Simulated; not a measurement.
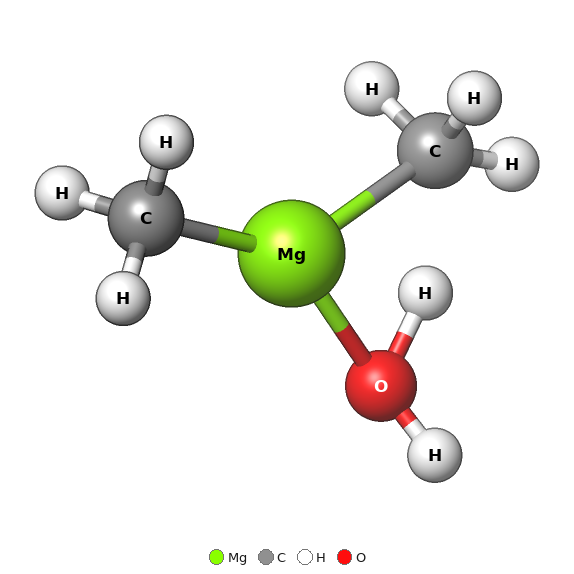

Computed geometry: PBE0-D4/def2-TZVP saddle-point search. Level of theory: RKS PBE0-D4/def2-TZVPP.

Predict the main results.

The species is C2H8MgO.
- HOMO energy (Kohn–Sham orbital): −6.55 eV
- LUMO energy (Kohn–Sham orbital): −0.26 eV
- HOMO–LUMO gap: 6.30 eV

Timing: the PBE0-D4/def2-TZVPP run behind this (12 atoms in its input) took 1.9 s (wall time) on 4 threads of Intel Xeon Platinum 8375C. The host was shared, so the time is rough. The program was a development build.
